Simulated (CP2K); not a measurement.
**NEXAFS of benzothiophene from linear-response TDDFT**

Aim: the absorption lines of gas-phase benzothiophene (S L₂,₃ edge), atom by atom, and how they depend on functional, basis and the core-level correction.

Calculated with CP2K 2026.2; linear-response TDDFT with core-valence separation, all-electron GAPW.

### 1. The structure

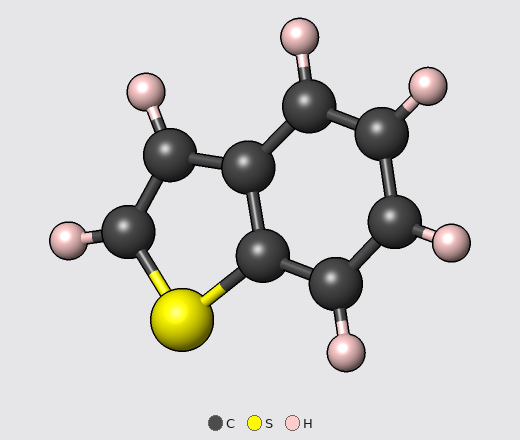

Start, viewed tilted; carbon dark grey, sulfur yellow, hydrogen pink.

Bond lengths: C1–C2 1.388 Å, C2–C3 1.397 Å, C3–C4 1.409 Å, C4–S5 1.724 Å, S5–C6 1.705 Å, C6–C7 1.375 Å, C4–C8 1.398 Å, C7–C8 1.435 Å, C1–C9 1.398 Å, C8–C9 1.416 Å, C1–H10 1.087 Å, C2–H11 1.088 Å, C3–H12 1.086 Å, C6–H13 1.081 Å. Angles: C1–C2–C3 120.6°, C1–C2–H11 119.9°, C3–C2–H11 119.6°, C2–C1–C9 120.3°, C2–C1–H10 120.0°, C9–C1–H10 119.7°, C2–C3–C4 119.0°, C2–C3–H12 120.5°, C4–C3–H12 120.6°, C3–C4–S5 127.1°, C3–C4–C8 121.5°, S5–C4–C8 111.4°, C4–S5–C6 92.5°, S5–C6–C7 112.0°.

### 2. Relaxing the start structure

The start structure is a rough guess, built from the bonding pattern.

The input, run.inp:

```
&GLOBAL
  PROJECT mol
  RUN_TYPE GEO_OPT
  PRINT_LEVEL LOW
  PREFERRED_DIAG_LIBRARY SCALAPACK
&END GLOBAL
&MOTION
  &GEO_OPT
    OPTIMIZER BFGS
    MAX_ITER 60
    MAX_FORCE 6.0E-4
    MAX_DR 6.0E-3
    RMS_DR 3.0E-3
  &END GEO_OPT
&END MOTION
&FORCE_EVAL
  &DFT
    BASIS_SET_FILE_NAME BASIS_MOLOPT_UZH
    POTENTIAL_FILE_NAME POTENTIAL_UZH
    CHARGE 0
    &MGRID
      CUTOFF 320
      REL_CUTOFF 40
    &END MGRID
    &SCF
      EPS_SCF 1.0E-6
      MAX_SCF 60
    &END SCF
    &XC
      &XC_FUNCTIONAL PBE
      &END XC_FUNCTIONAL
    &END XC
  &END DFT
  &SUBSYS
    &CELL
      ABC 14 14 14
      PERIODIC XYZ
    &END CELL
    &TOPOLOGY
      &CENTER_COORDINATES
      &END CENTER_COORDINATES
    &END TOPOLOGY
    &COORD
      C    -1.837900   -0.908000   -0.333500
      C    -2.130900    0.445600   -0.241900
      C    -1.116100    1.378300   -0.016100
      C     0.210500    0.923700    0.117400
      S     1.614800    1.883500    0.397900
      C     2.637400    0.519300    0.402800
      C     1.940000   -0.647800    0.196800
      C     0.530500   -0.434000    0.029000
      C    -0.519700   -1.355300   -0.200400
      H    -2.635300   -1.625900   -0.509500
      H    -3.158600    0.785700   -0.346500
      H    -1.347500    2.437200    0.055300
      H     3.701200    0.636500    0.556400
      H     2.414000   -1.621000    0.166200
      H    -0.302500   -2.417900   -0.274000
    &END COORD
    &KIND C
      BASIS_SET TZV2P-MOLOPT-PBE-GTH-q4
      POTENTIAL GTH-PBE-q4
    &END KIND
    &KIND S
      BASIS_SET TZV2P-MOLOPT-PBE-GTH-q6
      POTENTIAL GTH-PBE-q6
    &END KIND
    &KIND H
      BASIS_SET TZV2P-MOLOPT-PBE-GTH-q1
      POTENTIAL GTH-PBE-q1
    &END KIND
  &END SUBSYS
&END FORCE_EVAL
```

Launch:

```console
> OMP_NUM_THREADS=2 cp2k.psmp -i run.inp -o run.out
```

Numbers of over 12 decimals in the logs are rounded to 6 here.

Output:

```text
 [... set-up and first SCF ...]
    17 DIIS/Diag.  0.65E-06    1.4     0.00000090       -59.2662652735 -1.27E-12
  *** SCF run converged in    17 steps ***
  Electronic density on regular grids:        -44.0000000000        0.0000000000
  Core density on regular grids:               43.9999999963       -0.0000000037
  Total charge density on r-space grids:       -0.0000000037
  Total charge density g-space grids:          -0.0000000037
  Overlap energy of the core charge distribution:               3.84841e-06
[...]
Total charge density on r-space grids:       -0.0000000037
  Total charge density g-space grids:          -0.0000000037
  Overlap energy of the core charge distribution:               3.61632e-06
  Self energy of the core charge distribution:               -139.264488
  Core Hamiltonian energy:                                     41.624811
  Hartree energy:                                              56.656494
  Exchange-correlation energy:                                -18.285024
  Total energy:                                               -59.268204
 ENERGY| Total FORCE_EVAL ( QS ) energy [hartree]            -59.268204
```

It took 2.5 min on 2 threads of Arm Neoverse V1, shared host; peak memory 1.6 GiB; 4.7 min of CPU time.

The optimisation converged. Bond lengths (Å): C1–C2 1.410, C1–C9 1.390, C2–C3 1.392, C3–C4 1.402, C4–S5 1.741, C4–C8 1.424, S5–C6 1.735, C6–C7 1.367, C7–C8 1.436, C8–C9 1.411, C–H 1.086 to 1.090.

### 3. S L₂,₃ edge, PBEh(45%), aug-cc-pVDZ

One atom of each bonding pattern is excited: S5 (bonded to 2 C).

The input, run.inp:

```
&GLOBAL
  PROJECT mol
  RUN_TYPE ENERGY
  PRINT_LEVEL LOW
  PREFERRED_DIAG_LIBRARY SCALAPACK
&END GLOBAL
&FORCE_EVAL
  &DFT
    BASIS_SET_FILE_NAME EMSL_BASIS_SETS
    POTENTIAL_FILE_NAME POTENTIAL
    AUTO_BASIS RI_XAS MEDIUM
    CHARGE 0
    &MGRID
      CUTOFF 300
      REL_CUTOFF 50
      NGRIDS 5
    &END MGRID
    &QS
      METHOD GAPW
    &END QS
    &POISSON
      PERIODIC NONE
      PSOLVER WAVELET
    &END POISSON
    &SCF
      SCF_GUESS ATOMIC
      EPS_SCF 1.0E-07
      MAX_SCF 60
    &END SCF
    &RELATIVISTIC
      METHOD ZORA
      ZORA_TYPE MP
      TRANSFORMATION ATOM
    &END RELATIVISTIC
    &XC
      &XC_FUNCTIONAL
        &HYB_GGA_XC_PBEH
          _BETA 0.45
        &END HYB_GGA_XC_PBEH
      &END XC_FUNCTIONAL
      &HF
        FRACTION 0.45
        &MEMORY
          MAX_MEMORY 6000
        &END MEMORY
      &END HF
    &END XC
    &XAS_TDP
      &DONOR_STATES
        DEFINE_EXCITED BY_INDEX
        ATOM_LIST 5
        STATE_TYPES 2p
        N_SEARCH 13
        LOCALIZE
      &END DONOR_STATES
      TAMM_DANCOFF T
      N_EXCITED 16
      EXCITATIONS RCS_SINGLET
      EXCITATIONS RCS_TRIPLET
      SOC
      GRID S 150 200
      &KERNEL
        RI_REGION 3
        &XC_FUNCTIONAL
          &HYB_GGA_XC_PBEH
            _BETA 0.45
          &END HYB_GGA_XC_PBEH
        &END XC_FUNCTIONAL
        &EXACT_EXCHANGE
          FRACTION 0.45
        &END EXACT_EXCHANGE
      &END KERNEL
    &END XAS_TDP
    &LOCALIZE
    &END LOCALIZE
  &END DFT
  &SUBSYS
    &CELL
      ABC 15 15 15
      PERIODIC NONE
    &END CELL
    &TOPOLOGY
      &CENTER_COORDINATES
      &END CENTER_COORDINATES
    &END TOPOLOGY
    &COORD
      C    -1.819120   -0.917731   -0.330840
      C    -2.125432    0.455208   -0.239762
      C    -1.125405    1.397653   -0.014881
      C     0.195340    0.946559    0.116785
      S     1.616043    1.911447    0.399864
      C     2.628833    0.503324    0.398904
      C     1.934984   -0.656516    0.194572
      C     0.525989   -0.435818    0.028209
      C    -0.509944   -1.365818   -0.200167
      H    -2.620762   -1.634392   -0.507722
      H    -3.158365    0.785787   -0.345926
      H    -1.364914    2.458229    0.055468
      H     3.697598    0.619055    0.553850
      H     2.404229   -1.637820    0.163426
      H    -0.279075   -2.429168   -0.271779
    &END COORD
    &KIND C
      BASIS_SET aug-cc-pVDZ
      POTENTIAL ALL
    &END KIND
    &KIND S
      BASIS_SET aug-cc-pVDZ
      POTENTIAL ALL
    &END KIND
    &KIND H
      BASIS_SET aug-cc-pVDZ
      POTENTIAL ALL
    &END KIND
  &END SUBSYS
&END FORCE_EVAL
```

Output:

```text
[banner, memory and clock lines left out]
 [... set-up lines ...]
 [... banner ...]
 TOTAL NUMBERS AND MAXIMUM NUMBERS
  Total number of            - Atomic kinds:                                   3
                             - Atoms:                                         15
                             - Shell sets:                                   102
                             - Shells:                                       113
                             - Primitive Cartesian functions:                202
                             - Cartesian basis functions:                    283
                             - Spherical basis functions:                    265
  Maximum angular momentum of the orbital basis functions:                     2
 SCF PARAMETERS         Density guess:                                    ATOMIC
                        max_scf:                                              60
                        max_scf_history:                                       0
                        max_diis:                                              4
                        eps_scf:                                        1.00E-07
                        eps_scf_history:                                0.00E+00
                        eps_diis:                                       1.00E-01
                        eps_eigval:                                     1.00E-05
                        level_shift [a.u.]:                             0.000000
                        Mixing method:                           DIRECT_P_MIXING
                        No outer SCF
 Extrapolation method: initial_guess
 Number of electrons:                                                         70
 Number of occupied orbitals:                                                 35
 Number of molecular orbitals:                                                35
 Number of orbital functions:                                                265
 Number of independent orbital functions:                                    265
 SCF WAVEFUNCTION OPTIMIZATION
  Step     Update method      Time    Convergence         Total energy    Change
     1 P_Mix/Diag. 0.40E+00   46.4     8.62547705      -711.0212514544 -7.11E+02
     2 P_Mix/Diag. 0.40E+00    6.2     5.88147612      -709.4585541323  1.56E+00
     3 P_Mix/Diag. 0.40E+00    6.2     3.84977275      -708.7305899784  7.28E-01
     4 P_Mix/Diag. 0.40E+00    6.2     2.43208818      -708.3723246275  3.58E-01
     5 P_Mix/Diag. 0.40E+00    6.2     1.50985112      -708.1864652812  1.86E-01
     6 P_Mix/Diag. 0.40E+00    6.2     0.92485166      -708.0857386136  1.01E-01
     7 P_Mix/Diag. 0.40E+00    6.2     0.56023256      -708.0293159159  5.64E-02
     8 P_Mix/Diag. 0.40E+00    6.2     0.33583278      -707.9969625585  3.24E-02
     9 P_Mix/Diag. 0.40E+00    6.2     0.19918151      -707.9781148953  1.88E-02
    10 P_Mix/Diag. 0.40E+00    6.2     0.11677570      -707.9670202010  1.11E-02
    11 P_Mix/Diag. 0.40E+00    6.2     0.06756694      -707.9604451875  6.58E-03
    12 DIIS/Diag.  0.37E-03    6.2     0.05124923      -707.9565317901  3.91E-03
    13 DIIS/Diag.  0.12E-04    6.2     0.00038919      -707.9507132684  5.82E-03
    14 DIIS/Diag.  0.51E-05    6.2     0.00017511      -707.9507132695 -1.12E-09
    15 DIIS/Diag.  0.27E-05    6.2     0.00009278      -707.9507132697 -2.02E-10
    16 DIIS/Diag.  0.77E-06    6.2     0.00002317      -707.9507132697 -2.82E-11
    17 DIIS/Diag.  0.23E-06    6.2     0.00000226      -707.9507132697 -7.05E-12
    18 DIIS/Diag.  0.83E-07    6.2     0.00000064      -707.9507132697 -2.27E-13
    19 DIIS/Diag.  0.61E-07    6.2     0.00000034      -707.9507132697  3.41E-13
    20 DIIS/Diag.  0.51E-07    6.1     0.00000014      -707.9507132697  1.59E-12
    21 DIIS/Diag.  0.14E-07    6.1     0.00000005      -707.9507132697 -1.02E-12
  *** SCF run converged in    21 steps ***
  Electronic density on regular grids:        -48.1724466176       21.8275533824
  Core density on regular grids:               70.0000000000       -0.0000000000
  Hard and soft densities (Lebedev):         -574.5798657568     -552.7523131447
  Total Rho_soft + Rho1_hard - Rho1_soft      -69.9999992298
  Total charge density (r-space):               0.0000007702
  Total Rho_soft + Rho0_soft (g-space):         0.0000008593
  Overlap energy of the core charge distribution:               1.45192e-05
  Self energy of the core charge distribution:               -413.308309
  Core Hamiltonian energy:                                   -285.992375
  Hartree energy:                                             144.367391
  Exchange-correlation energy:                                -12.884174
  Hartree-Fock Exchange energy:                               -30.880038
  GAPW| Exc from hard and soft atomic rho1:                   -27.127255
  GAPW| local Eh = 1 center integrals:                        -82.125969
  Total energy:                                              -707.950713
  !===========================================================================!
  !                              XAS TDP                                      !
  !    Starting TDDFPT driven X-rays absorption spectroscopy calculations     !
  !===========================================================================!
  # Create and initialize the XAS_TDP environment
 LOCALIZE| The spread relative to a set of orbitals is computed
 LOCALIZE| Orbitals to be localized: Those with index between          1 and       13
 LOCALIZE| Spread defined by the Berry phase operator
 LOCALIZE| Optimal unitary transformation generated by Jacobi algorithm
  XAS_TDP| Reference calculation: Restricted Closed-Shell Kohn-Sham
  XAS_TDP| Tamm-Dancoff Approximation (TDA): On
  XAS_TDP| Transition Dipole Representation: VELOCITY
  XAS_TDP| EPS_PGF_XAS: 1.0E-05 (= EPS_PGF_ORB)
  XAS_TDP| EPS_FILTER: 1.0E-10
  XAS_TDP| Radial Grid(s) Info: Kind,  na,  nr
                                   S, 150, 200
  XAS_TDP| RI Region's Radius:  3.00 Ang
  XAS_TDP| XC Kernel Functional(s) used for the kernel:
 [... set-up lines ...]
  XAS_TDP| Exact Exchange Kernel: Yes
  EXACT_EXCHANGE| Scale: 0.450
  EXACT_EXCHANGE| Potential : Coulomb
  EXACT_EXCHANGE| EPS_SCREENING: 1.0E-08
  XAS_TDP| Overlap matrix occupation:  1.00
  # Localizing core orbitals for better identification
    Spread Functional     sum_in -w_i ln(|z_in|^2)    sum_in w_i(1-|z_in|^2)
                          sum_in w_i(1-|z_in|^2)/n
    Initial Spread (Berry) :                 2.4673293384        2.4614949603
                                             0.1893457662
    Localization by iterative Jacobi rotation
    Localization  for spin   1 converged in   9471 iterations
    Spread Functional     sum_in -w_i ln(|z_in|^2)    sum_in w_i(1-|z_in|^2)
                          sum_in w_i(1-|z_in|^2)/n
    Total Spread (Berry) :                   1.5964858296        1.5945467302
                                             0.1226574408
  # Diagonalize localized MOs wrt the KS matrix in the subspace of each excited
    atom for better donor state identification.
  # Assign the relevant subset of the   13  lowest energy MOs to excited atoms
                    Associated    Associated        Distance to   MO spread (Ang^2)
  Spin  MO index    atom index     atom kind    MO center (Ang)   -w_i ln(|z_ij|^2)
     1         1             5             S          6.172E-06           3.570E-03
     1        10             5             S          2.024E-03           7.650E-02
     1        11             5             S          8.318E-05           6.828E-02
     1        12             5             S          1.947E-03           6.822E-02
     1        13             5             S          4.178E-05           6.808E-02
  # Integrating the xc kernel on the atomic grids ...
      Excited atom, natoms in RI_REGION:
                 5                    7
  # Computing the RI 3-center Coulomb integrals ...
  # Computing the RI 3-center Exchange integrals for batch    1(/   1) of 1 atoms of kind: S
  # Start of calculations for donor state of type 2p for atom   5 of kind S
    The following localized MO(s) have been associated with the donor state(s)
    based on the overlap with the components of a minimal STO basis:
                                             Spin   MO index     overlap(sum)
                                                1         11          1.26420
                                                1         12          1.25381
                                                1         13          1.20967
    The next best overlap for spin 1 is 0.02189 for MO with index   10
    Mulliken population analysis retricted to the associated MO(s) yields:
                                                  Spin  MO index     charge
                                                     1        11      1.007
                                                     1        12      1.004
                                                     1        13      1.000
    Calculations done:
    First singlet XAS excitation energy (eV):                164.641616
    First triplet XAS excitation energy (eV):                164.301735
    First SOC XAS excitation energy (eV):                    163.983531
  !===========================================================================!
  !     End of TDDFPT driven X-rays absorption spectroscopy calculations      !
  !===========================================================================!
 ENERGY| Total FORCE_EVAL ( QS ) energy [hartree]           -707.950713
```

It took 3.1 min on 2 threads; peak memory 4 GiB.

265 basis functions. The leading line of an atom is its first one with 35 % of the strongest within 2.5 eV of its lowest line over the strength cut. The first lines with a strength over 0.0003, states within 0.01 eV together:

| atom | energy (eV) | states | strength, one atom |
| --- | --- | --- | --- |
| S5 (bonded to 2 C) | 164.19 | 2 | 0.0019 |
|  | 164.37 | 1 | 0.0009 |
|  | 164.61 | 2 | 0.0003 |
|  | 164.76 | 1 | 0.0009 |
|  | 165.28 | 1 | 0.0016 |
|  | 165.51 | 1 | 0.0018 |
|  | 165.84 | 1 | 0.0012 |

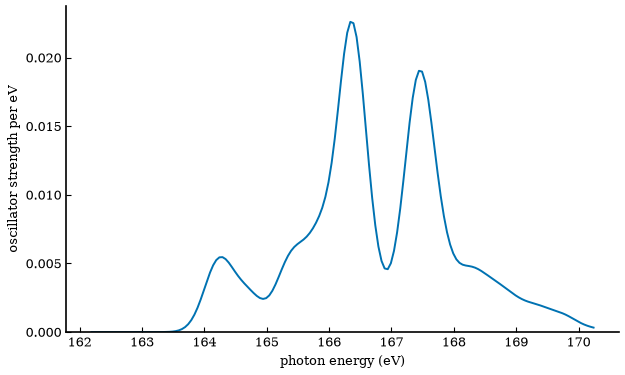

The S L₂,₃ spectrum of all atoms, Gaussian full width 0.5 eV.

### 4. GW2X correction, S L₂,₃ edge

Changed: GW2X switched on. The orbitals of the earlier run with this functional and basis are copied in, so most of the SCF is skipped.

Changes to run.inp since step 3:

```diff
@@ -25,3 +25,3 @@
     &SCF
-      SCF_GUESS ATOMIC
+      SCF_GUESS RESTART
       EPS_SCF 1.0E-07
@@ -72,2 +72,4 @@
       &END KERNEL
+      &GW2X
+      &END GW2X
     &END XAS_TDP
```

Output:

```text
 [... SCF ...]
 Total energy:                                              -707.950713
 [...]
  # Start of calculations for donor state of type 2p for atom   5 of kind S
    The following localized MO(s) have been associated with the donor state(s)
    based on the overlap with the components of a minimal STO basis:
                                             Spin   MO index     overlap(sum)
                                                1         11          1.26420
                                                1         12          1.25381
                                                1         13          1.20967
    The next best overlap for spin 1 is 0.02189 for MO with index   10
    Mulliken population analysis retricted to the associated MO(s) yields:
                                                  Spin  MO index     charge
                                                     1        11      1.007
                                                     1        12      1.004
                                                     1        13      1.000
    - GW2X correction for donor MO with spin  1 and MO index   11:
                             iteration                convergence (eV)
                                     1                        9.188897
                                     2                        1.294864
                                     3                        0.014806
                                     4                       -0.000011
      Final GW2X shift for this donor MO (eV):   2.718921
    - GW2X correction for donor MO with spin  1 and MO index   12:
                             iteration                convergence (eV)
[...]
Final GW2X shift for this donor MO (eV):   2.800077
    - GW2X correction for donor MO with spin  1 and MO index   13:
                             iteration                convergence (eV)
[...]
3                        0.010790
                                     4                        0.000001
      Final GW2X shift for this donor MO (eV):   2.824797
    Calculations done:
    First singlet XAS excitation energy (eV):                167.440945
    First triplet XAS excitation energy (eV):                167.024744
    First SOC XAS excitation energy (eV):                    166.727420
    Ionization potentials for XPS (GW2X + SOC):              171.977408
                                                             170.950332
                                                             170.874306
  !===========================================================================!
  !     End of TDDFPT driven X-rays absorption spectroscopy calculations      !
  !===========================================================================!
 ENERGY| Total FORCE_EVAL ( QS ) energy [hartree]           -705.681553
```

Elapsed: 78 s, on 2 threads; peak memory 4.4 GiB; 2.4 min of CPU time.

The closing ENERGY line (-705.682 Ha) differs from the SCF total energy (-707.951 Ha); it is printed after the GW2X step and isn't used here.

The lowest line over the strength cut lies at 167.00 eV, against 164.19 eV (PBEh(45%), aug-cc-pVDZ).

Core ionisation energies at this level: S5 170.87/170.95/171.98 eV; the 2p½ level lies 1.07 eV above the 2p3/2 pair.

(Continued in part 2 of 2.)

[Banner, clock and machine lines of the logs are left out without a mark of their own.]

[Logs are printed without paths, hosts, clocks, repeated set-up lines and the standing remarks that a program may print on its own settings, such as how far it seeks lower states.]

[Hosts, paths, dates, database ids (printed as entryN), source tags and the programs' standing remarks are cut or masked in the printed files.]
